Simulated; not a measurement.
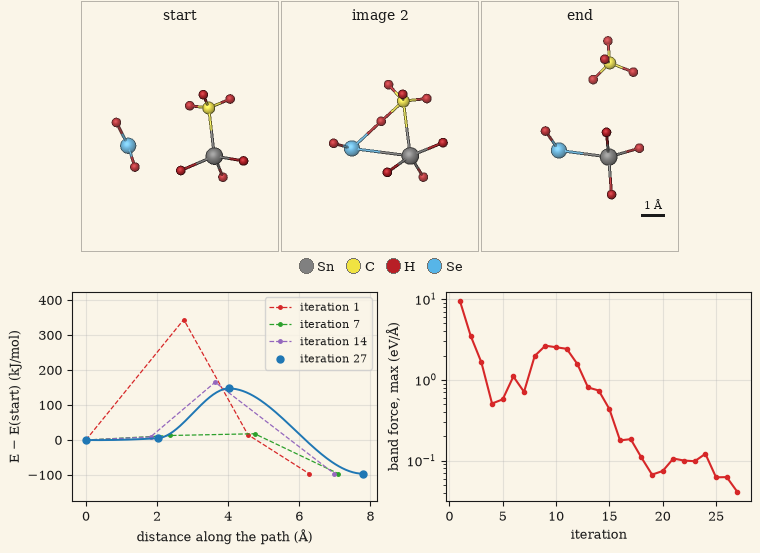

A nudged-elastic-band calculation for CH₈SeSn, made up of CH6Sn and H$_{2}$Se. Images are numbered from 0 (start) to 3 (end). The plot follows the band through its iterations. A ball-and-stick model, seen at a tilt.

All numbers below come from RKS PBE/def2-SVP. Settings: 2 movable images; climbing image; force threshold 0.05 eV/Å; iteration limit 60; starting path through a guess of the saddle point.

Did the band converge, and can the barrier be trusted?

Answer. The run is converged, with reservations. The band converged in 27 iterations. The largest component of the band force went from 9.4 to 0.041 eV/Å. The climbing image converged on the top of the path. Its curvatures weren't checked. So few images resolve the path coarsely. The first iteration put the highest image at 344.6 kJ/mol. The highest point, image 2, lies 147.5 kJ/mol above the start and 243.8 kJ/mol above the end; the end is at −96.3 kJ/mol relative to the start.

Limits of the set-up: the start holds two separate molecules, 2.8 Å apart at their closest, whose relative position is a soft coordinate and is computed without a dispersion correction.

Cost: the PBE/def2-SVP path search behind this (11 atoms in its input) took 2 min of wall time on 2 threads of Arm Neoverse V1, with a peak memory of 0.15 GiB. Command: `dft run input.yaml --threads 2 --pin off --max-ram 3072MiB --backend cpu --events-out ev --progress --plain --runs-dir out`. The host was shared, so the time is rough. The program was a development build.
